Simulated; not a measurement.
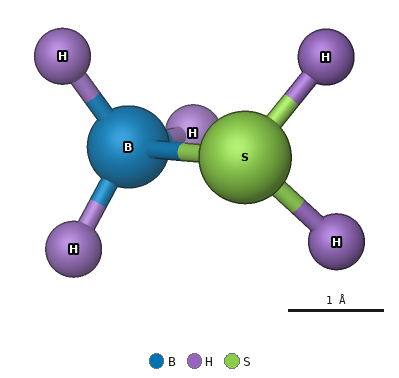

Figure 1. The input geometry (ball-and-stick view, seen at a tilt). Bond lengths as drawn: B–H 1.22 to 1.23 Å, B–S 1.99 Å and H–S 1.37 Å.

# Nudged elastic band of BH$_{5}$S

System: BH$_{5}$S.
Method: RKS PBE/def2-SVP.

It belongs to a series of runs on one base structure; here: band between the two ends.

The program's output
```
Engine: dft, x86_64-unknown-linux-gnu
Functional definition: PBE
  parameter kappa = 0.804
  parameter beta = 0.06672455060314922
  exchange = pbe_x(kappa = kappa, mu = beta*pi^2/3)
  correlation = pbe_c(beta = beta)
649 factors; their error is unknown
mean field evaluation 1: about -11577.8515 eV, gradient 3.4e1 eV
mean field evaluation 2: about -11571.5306 eV, gradient 5.1e1 eV
mean field evaluation 4: about -11582.2370 eV, gradient 2.5e0 eV
mean field evaluation 8: about -11582.2572 eV, gradient 1.6e-2 eV
mean field -11582.23200742 eV, -425.6391755538 hartree, gradient 4.7e-5 eV, S^2 0.000000; 0 other end points of the search recorded, 0 dependent functions left out
the calculation of the forces begins
reference -11582.23203851 eV, -425.6391766962 hartree; 13, 13 occupied and 44, 44 virtual orbitals, 649 factors
649 factors; their error is unknown
mean field evaluation 16: about -11579.6785 eV, gradient 2.7e1 eV
mean field -11582.38772313 eV, -425.6448980006 hartree, gradient 6.9e-5 eV, S^2 0.000000; 0 other end points of the search recorded, 0 dependent functions left out
[... from here on the field's lines of each further geometry are left out, up to the last ...]
NEB iter   1: max|band force component| = 5.352e0 eV/Å  barrier→ = 2.8067 eV  barrier← = 2.9625 eV  Δτ_max = 0.1973 Å  (275 SCF iters)
NEB iter   2: max|band force component| = 3.474e0 eV/Å  barrier→ = 1.6384 eV  barrier← = 1.7941 eV  Δτ_max = 0.2000 Å  (257 SCF iters)
NEB iter   3: max|band force component| = 1.699e0 eV/Å  barrier→ = 0.8826 eV  barrier← = 1.0384 eV  Δτ_max = 0.2000 Å  (243 SCF iters)
NEB iter   4: max|band force component| = 2.144e0 eV/Å  barrier→ = 0.7401 eV  barrier← = 0.8958 eV  Δτ_max = 0.0997 Å  (242 SCF iters)
NEB iter   5: max|band force component| = 7.941e-1 eV/Å  barrier→ = 0.5929 eV  barrier← = 0.7486 eV  Δτ_max = 0.1569 Å  (231 SCF iters)
NEB iter   6: max|band force component| = 1.011e0 eV/Å  barrier→ = 0.5489 eV  barrier← = 0.7047 eV  Δτ_max = 0.0790 Å  (231 SCF iters)
NEB iter   7: max|band force component| = 5.329e-1 eV/Å  barrier→ = 0.4931 eV  barrier← = 0.6488 eV  Δτ_max = 0.0786 Å  (224 SCF iters)
NEB iter   8: max|band force component| = 4.261e-1 eV/Å  barrier→ = 0.4897 eV  barrier← = 0.6454 eV  CI = image 4  Δτ_max = 0.1567 Å  (224 SCF iters)
NEB iter   9: max|band force component| = 4.838e-1 eV/Å  barrier→ = 0.5417 eV  barrier← = 0.6975 eV  CI = image 4  Δτ_max = 0.0804 Å  (230 SCF iters)
NEB iter  10: max|band force component| = 2.146e-1 eV/Å  barrier→ = 0.5242 eV  barrier← = 0.6799 eV  CI = image 4  Δτ_max = 0.0722 Å  (212 SCF iters)
NEB iter  11: max|band force component| = 7.268e-2 eV/Å  barrier→ = 0.5212 eV  barrier← = 0.6770 eV  CI = image 4  Δτ_max = 0.0219 Å  (226 SCF iters)
NEB iter  12: max|band force component| = 7.736e-2 eV/Å  barrier→ = 0.5209 eV  barrier← = 0.6766 eV  CI = image 4  Δτ_max = 0.0110 Å  (210 SCF iters)
the calculation of the forces begins
reference -11582.38382573 eV, -425.6447547737 hartree; 13, 13 occupied and 44, 44 virtual orbitals, 649 factors
649 factors; their error is unknown
mean field -11581.71130582 eV, -425.6200401231 hartree, gradient 2.3e-5 eV, S^2 0.000000; 1 other end points of the search recorded, 0 dependent functions left out
the calculation of the forces begins
reference -11581.71133375 eV, -425.6200411493 hartree; 13, 13 occupied and 44, 44 virtual orbitals, 649 factors
NEB iter  13: max|band force component| = 2.244e-2 eV/Å  barrier→ = 0.5207 eV  barrier← = 0.6764 eV  CI = image 4  Δτ_max = 0.0000 Å  (403 SCF iters)
```

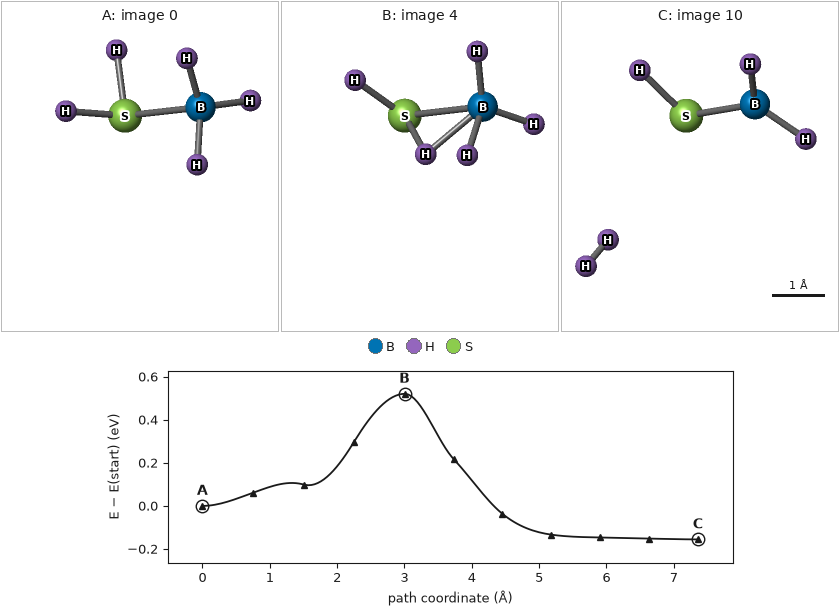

Figure 2. Images of the last band (counted from 0; ball-and-stick, seen at a tilt) above the energy along the path; the line is a cubic interpolation that uses the forces. The highest image is number 4, 0.521 eV above the start and 0.676 eV above the end (the climbing image); the end lies 0.156 eV below the start. The path is 7.36 Å long. The band converged in 13 iterations.

```
Total energy: -11581.71133375 eV, -425.6200411493 hartree
Atom 0 at    -0.026082    -0.211876     0.080890 Å, force     0.006313    -0.004170    -0.006506 eV/Å
Atom 1 at    -0.272262     0.153340     1.282000 Å, force     0.002026    -0.000840     0.000079 eV/Å
Atom 2 at     1.021136     0.305064    -0.248721 Å, force    -0.000462     0.004885    -0.000861 eV/Å
Atom 3 at    -1.040532    -0.142300    -0.578222 Å, force    -0.002987     0.000098    -0.000380 eV/Å
Atom 4 at     0.491054    -2.207663     0.344132 Å, force    -0.000515     0.002856    -0.000806 eV/Å
Atom 5 at    -0.775449    -2.710719     0.393974 Å, force     0.001126     0.004124     0.001894 eV/Å
Atom 6 at     0.066137    -1.023047     1.269247 Å, force    -0.005500    -0.006954     0.006580 eV/Å
Dipole moment:    -0.162958    -0.273747     0.217671 e Å
this run last wrote the band of iteration 13 to [file]
```

The last band as extended XYZ (Å, eV, eV/Å)
```
7
Properties=species:S:1:pos:R:3:forces:R:3 image=0 energy=-11582.23201
B     0.0266   -0.0214    0.0754    0.0127   0.0028   0.0081
H     0.3449    0.6792    1.0301   -0.0040   0.0041   0.0093
H     0.8677   -0.0320   -0.8164    0.0040  -0.0124  -0.0065
H    -1.1402    0.0419   -0.2784   -0.0128   0.0011  -0.0061
S     0.3224   -1.8242    0.8638    0.0049   0.0146  -0.0071
H    -0.2225   -2.6882   -0.0462   -0.0038  -0.0038  -0.0022
H    -0.7349   -1.9925    1.7150   -0.0011  -0.0064   0.0045
7
Properties=species:S:1:pos:R:3:forces:R:3 image=1 energy=-11582.17092
B     0.0313   -0.0193    0.0389    0.0001   0.0025   0.0003
H     0.0765    0.6160    1.0852    0.0400   0.0023   0.0033
H     1.0109    0.1270   -0.6798   -0.0176  -0.0138  -0.0286
H    -1.0520   -0.0369   -0.5251   -0.0235   0.0067   0.0358
S     0.3478   -1.9000    0.7027    0.0094   0.0054   0.0263
H    -0.5921   -2.6490    0.0521    0.0523  -0.0194  -0.0319
H    -0.3585   -1.9749    1.8693   -0.0607   0.0163  -0.0052
7
Properties=species:S:1:pos:R:3:forces:R:3 image=2 energy=-11582.13276
B     0.0005   -0.0057    0.0215    0.0050  -0.0069  -0.0019
H    -0.2410    0.5942    1.0588   -0.0161  -0.0530   0.0178
H     1.0687    0.2618   -0.5109    0.0076  -0.0054   0.0338
H    -0.9408   -0.1285   -0.7510    0.0036   0.0149  -0.0055
S     0.3339   -1.9482    0.5552   -0.0058  -0.0376  -0.0152
H    -0.8543   -2.5555    0.2698   -0.0113  -0.0084   0.0278
H     0.0971   -2.0554    1.8998    0.0171   0.0964  -0.0568
7
Properties=species:S:1:pos:R:3:forces:R:3 image=3 energy=-11581.93390
B    -0.0577   -0.0635    0.0327   -0.0441   0.1153  -0.0288
H    -0.3393    0.2956    1.1715   -0.0617   0.0962  -0.0742
H     1.0434    0.3032   -0.3489   -0.0116   0.0300  -0.0737
H    -0.9779   -0.0792   -0.7636    0.0258   0.0374  -0.1271
S     0.3948   -2.0911    0.3885   -0.0436   0.1034   0.0106
H    -0.8466   -2.6597    0.4417   -0.0147   0.0216   0.0188
H     0.2474   -1.5425    1.6214    0.1499  -0.4039   0.2743
7
Properties=species:S:1:pos:R:3:forces:R:3 image=4 energy=-11581.71131
B    -0.0261   -0.2119    0.0809    0.0063  -0.0042  -0.0065
H    -0.2723    0.1533    1.2820    0.0020  -0.0008   0.0001
H     1.0211    0.3051   -0.2487   -0.0005   0.0049  -0.0009
H    -1.0405   -0.1423   -0.5782   -0.0030   0.0001  -0.0004
S     0.4911   -2.2077    0.3441   -0.0005   0.0029  -0.0008
H    -0.7754   -2.7107    0.3940    0.0011   0.0041   0.0019
H     0.0661   -1.0230    1.2692   -0.0055  -0.0070   0.0066
7
Properties=species:S:1:pos:R:3:forces:R:3 image=5 energy=-11582.01411
B     0.0521   -0.4846   -0.0344    0.0345  -0.1411  -0.0767
H    -0.2386    0.2036    1.4403    0.0087   0.0421   0.0611
H     1.0061    0.2451   -0.2222   -0.0025  -0.0383   0.0054
H    -1.0492   -0.1573   -0.4307    0.0004  -0.0232   0.0614
S     0.5048   -2.2848    0.0728    0.0114  -0.0448  -0.1151
H    -0.7595   -2.7776    0.2044    0.0135  -0.0342  -0.0769
H    -0.0517   -0.5816    1.5130   -0.0660   0.2394   0.1409
7
Properties=species:S:1:pos:R:3:forces:R:3 image=6 energy=-11582.26905
B     0.0717   -0.5749   -0.2780    0.0121  -0.0423  -0.0990
H    -0.2544    0.3166    1.8793   -0.0087   0.0512   0.1341
H     1.0042    0.1973   -0.3463    0.0088  -0.0290  -0.0563
H    -1.0771   -0.2129   -0.4056   -0.0005  -0.0328  -0.0171
S     0.5125   -2.3060   -0.1405   -0.0038  -0.0064  -0.0188
H    -0.7438   -2.8308   -0.0526    0.0026  -0.0201  -0.0716
H    -0.0491   -0.4266    1.8870   -0.0105   0.0794   0.1288
7
Properties=species:S:1:pos:R:3:forces:R:3 image=7 energy=-11582.36561
B     0.0591   -0.5952   -0.4601    0.0071   0.0001  -0.0098
H    -0.2489    0.3548    2.4099   -0.0028   0.0087   0.0299
H     0.9877    0.1832   -0.4957   -0.0013   0.0000  -0.0182
H    -1.0980   -0.2430   -0.5183   -0.0008  -0.0055  -0.0096
S     0.5144   -2.3104   -0.3329   -0.0001  -0.0117  -0.0053
H    -0.7323   -2.8657   -0.3106   -0.0013  -0.0018  -0.0113
H    -0.0180   -0.3609    2.2511   -0.0008   0.0102   0.0243
7
Properties=species:S:1:pos:R:3:forces:R:3 image=8 energy=-11582.37873
B     0.0466   -0.5551   -0.6611    0.0002  -0.0007  -0.0022
H    -0.2187    0.1821    2.9459   -0.0020   0.0003   0.0052
H     0.9597    0.2415   -0.6950    0.0001   0.0004  -0.0034
H    -1.1099   -0.2417   -0.8376    0.0002   0.0005  -0.0025
S     0.5205   -2.2367   -0.3321    0.0004  -0.0001   0.0006
H    -0.7121   -2.8223   -0.3671   -0.0003   0.0012   0.0014
H    -0.0220   -0.4049    2.4905    0.0015  -0.0017   0.0009
7
Properties=species:S:1:pos:R:3:forces:R:3 image=9 energy=-11582.38379
B     0.0541   -0.4948   -0.8547    0.0000   0.0004  -0.0015
H    -0.2325   -0.1094    3.2665    0.0001  -0.0035   0.0012
H     0.9654    0.2939   -0.9850    0.0003   0.0003  -0.0034
H    -1.0924   -0.2332   -1.1440    0.0002   0.0000  -0.0033
S     0.5145   -2.0830   -0.2015    0.0021   0.0018   0.0012
H    -0.7130   -2.6800   -0.1931   -0.0022   0.0004   0.0028
H    -0.0321   -0.5306    2.6550   -0.0005   0.0005   0.0030
7
Properties=species:S:1:pos:R:3:forces:R:3 image=10 energy=-11582.38772
B     0.0656   -0.4707   -1.0425   -0.0091  -0.0014  -0.0029
H    -0.2497   -0.3645    3.5309    0.0038  -0.0058  -0.0130
H     0.9746    0.2981   -1.2718   -0.0014  -0.0039  -0.0001
H    -1.0619   -0.3015   -1.4533    0.0170  -0.0038   0.0066
S     0.4978   -1.8846   -0.0535   -0.0082   0.0133  -0.0093
H    -0.7225   -2.4941   -0.0023    0.0023  -0.0026   0.0038
H    -0.0399   -0.6199    2.8358   -0.0044   0.0043   0.0149
```

The run was set up as follows.

Input
```yaml
crystal:
  periodic: [false, false, false]
  atoms:
    - { symbol: B, position_ang: [0.026582, -0.021353, 0.075403] }
    - { symbol: H, position_ang: [0.344883, 0.679174, 1.030129] }
    - { symbol: H, position_ang: [0.867675, -0.031998, -0.816434] }
    - { symbol: H, position_ang: [-1.140159, 0.041897, -0.278381] }
    - { symbol: S, position_ang: [0.322406, -1.824171, 0.863778] }
    - { symbol: H, position_ang: [-0.222454, -2.688236, -0.046175] }
    - { symbol: H, position_ang: [-0.734932, -1.992514, 1.714979] }
basis:
  gaussian: { orbitals: def2-SVP }
hamiltonian:
  xc: pbe
neb:
  order_check: false
  images: 9
  f_tol: 0.05
  max_iterations: 60
  final_atoms:
    - { symbol: B, position_ang: [0.06561943, -0.47073899, -1.04252088] }
    - { symbol: H, position_ang: [-0.24969898, -0.36448579, 3.53094505] }
    - { symbol: H, position_ang: [0.9745917, 0.29812383, -1.27177844] }
    - { symbol: H, position_ang: [-1.06194071, -0.30148018, -1.45329173] }
    - { symbol: S, position_ang: [0.49782902, -1.88461388, -0.05352144] }
    - { symbol: H, position_ang: [-0.72254009, -2.49411212, -0.00234939] }
    - { symbol: H, position_ang: [-0.03985937, -0.61989386, 2.83581583] }
  initial_path:
    images:
      - { positions_ang: [[0.026582, -0.021353, 0.075403], [0.344883, 0.679174, 1.030129], [0.867675, -0.031998, -0.816434], [-1.140159, 0.041897, -0.278381], [0.322406, -1.824171, 0.863778], [-0.222454, -2.688236, -0.046175], [-0.734932, -1.992514, 1.714979]] }
      - { positions_ang: [[0.00762287, -0.01677567, 0.05943793], [0.26318274, 0.54526462, 1.13121311], [0.88557726, -0.00939, -0.77372938], [-1.13156012, 0.01667185, -0.3418872], [0.29624151, -1.87075367, 0.83026925], [-0.27816767, -2.73660793, -0.06718528], [-0.57889558, -1.7656102, 1.70518057]] }
      - { positions_ang: [[-0.01133627, -0.01219834, 0.04347287], [0.18148247, 0.41135524, 1.23229722], [0.90347952, 0.013218, -0.73102476], [-1.12296124, -0.00855329, -0.40539341], [0.27007702, -1.91733634, 0.7967605], [-0.33388134, -2.78497986, -0.08819556], [-0.42285915, -1.5387064, 1.69538213]] }
      - { positions_ang: [[-0.0302954, -0.00762101, 0.0275078], [0.09978221, 0.27744585, 1.33338133], [0.92138178, 0.03582601, -0.68832014], [-1.11436236, -0.03377844, -0.46889961], [0.24391252, -1.96391901, 0.76325176], [-0.38959501, -2.83335179, -0.10920583], [-0.26682273, -1.31180261, 1.6855837]] }
      - { positions_ang: [[-0.04925454, -0.00304368, 0.01154274], [0.01808194, 0.14353647, 1.43446544], [0.93928404, 0.05843401, -0.64561552], [-1.10576348, -0.05900359, -0.53240582], [0.21774803, -2.01050168, 0.72974301], [-0.44530869, -2.88172372, -0.13021611], [-0.11078631, -1.08489881, 1.67578527]] }
      - { positions_ang: [[-0.06821367, 0.00153365, -0.00442233], [-0.06361832, 0.00962709, 1.53554955], [0.9571863, 0.08104201, -0.6029109], [-1.0971646, -0.08422874, -0.59591202], [0.19158354, -2.05708435, 0.69623426], [-0.50102236, -2.93009565, -0.15122639], [0.04525011, -0.85799501, 1.66598684]] }
      - { positions_ang: [[-0.04144705, -0.09292088, -0.21204204], [-0.10083445, -0.06519549, 1.93462865], [0.96066738, 0.12445837, -0.73668441], [-1.09011982, -0.12767903, -0.76738796], [0.25283264, -2.02259025, 0.54628312], [-0.5453259, -2.84289895, -0.12145099], [0.02822822, -0.81037478, 1.89995264]] }
      - { positions_ang: [[-0.01468043, -0.18737541, -0.41966175], [-0.13805059, -0.14001806, 2.33370775], [0.96414846, 0.16787474, -0.87045792], [-1.08307505, -0.17112932, -0.93886391], [0.31408173, -1.98809616, 0.39633198], [-0.58962945, -2.75570224, -0.09167559], [0.01120632, -0.76275455, 2.13391843]] }
      - { positions_ang: [[0.01208619, -0.28182994, -0.62728146], [-0.17526672, -0.21484064, 2.73278685], [0.96762954, 0.2112911, -1.00423142], [-1.07603027, -0.2145796, -1.11033985], [0.37533083, -1.95360207, 0.24638084], [-0.633933, -2.66850553, -0.06190019], [-0.00581557, -0.71513432, 2.36788423]] }
      - { positions_ang: [[0.03885281, -0.37628446, -0.83490117], [-0.21248285, -0.28966321, 3.13186595], [0.97111062, 0.25470747, -1.13800493], [-1.06898549, -0.25802989, -1.28181579], [0.43657992, -1.91910797, 0.0964297], [-0.67823655, -2.58130882, -0.03212479], [-0.02283747, -0.66751409, 2.60185003]] }
      - { positions_ang: [[0.06561943, -0.47073899, -1.04252088], [-0.24969898, -0.36448579, 3.53094505], [0.9745917, 0.29812383, -1.27177844], [-1.06194071, -0.30148018, -1.45329173], [0.49782902, -1.88461388, -0.05352144], [-0.72254009, -2.49411212, -0.00234939], [-0.03985937, -0.61989386, 2.83581583]] }
```

Command:
```bash
dft run input.yaml --threads 1 --pin off --max-ram 2048MiB --backend cpu --events-out ev --progress --plain --runs-dir out
```

Results in brief

- outcome: converged
- highest image above the start: 0.521 eV
- highest image above the end: 0.676 eV
- hardware: 1 thread of Intel Xeon (Granite Rapids), 32 GiB of memory available, shared host
- wall time: 59 s
- peak memory: 0.13 GiB

Notes

Whether the highest image is a saddle point, and of what order, was not checked.
